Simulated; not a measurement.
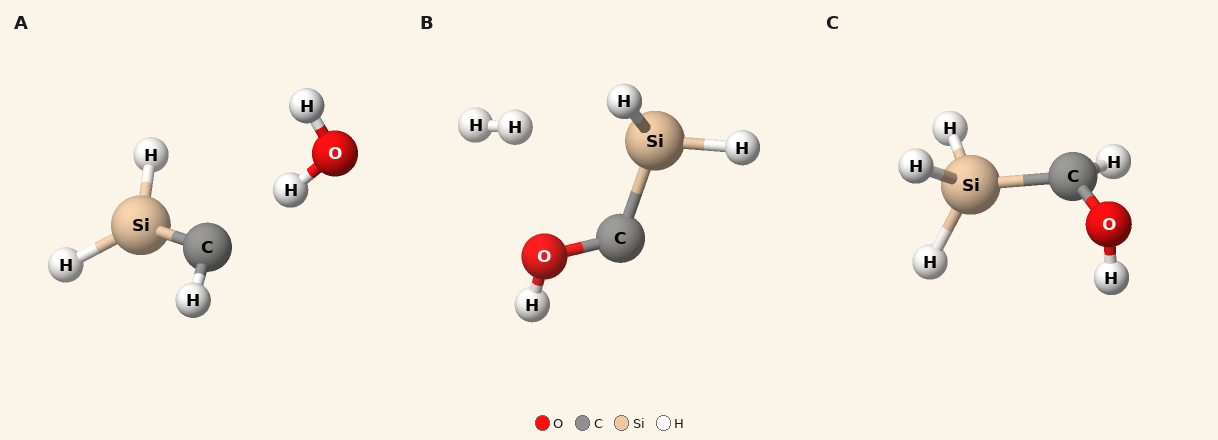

3 stationary structures of one formula. Charge −1, singlet. Geometries: PBE0-D4/def2-TZVPD. Electronic energies: PBE-D4/def2-TZVPPD, without zero-point energy. No frequency run is at hand to confirm each as a minimum. Each is one conformer, not always the lowest.

Which structure is the most stable?

Answer. C is lowest (C1); A lies 12.1 kJ/mol above it (C1), B lies 171.2 kJ/mol above it (C1).

Run times: 3 timed runs behind this (PBE-D4/def2-TZVPPD; inputs of 8 atoms) needed 3.9 to 4 s of wall time each, on 2 threads of Intel Xeon Platinum 8175M. The hosts were shared, and the program was a development build.
